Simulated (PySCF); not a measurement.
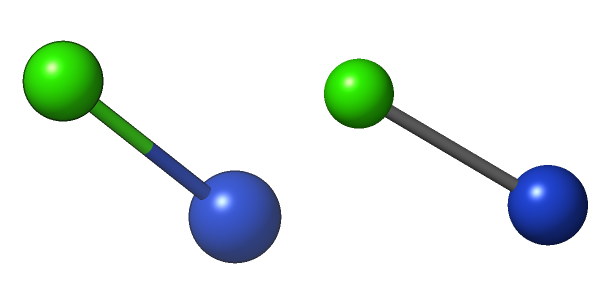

The same structure drawn twice, from different directions. Colours: chlorine green, copper blue.

The species is neutral and a spin singlet. Computed geometry: PBE0-D3(BJ)/def2-SVP optimisation. No frequency run is at hand to confirm it as a minimum.

**Which formula does it have?**

CuCl, 2 atoms: 1 copper and 1 chlorine.

**Give a SMILES string for it.**

[Cl][Cu]

**Which point group does it belong to?**

C∞v.

**How many bonds of each kind are drawn?**

1 Cl–Cu.

Time and hardware: the PBE0-D3(BJ)/def2-SVP geometry optimisation behind this (2 atoms in its input) took 5.3 s on one thread (processor not recorded).
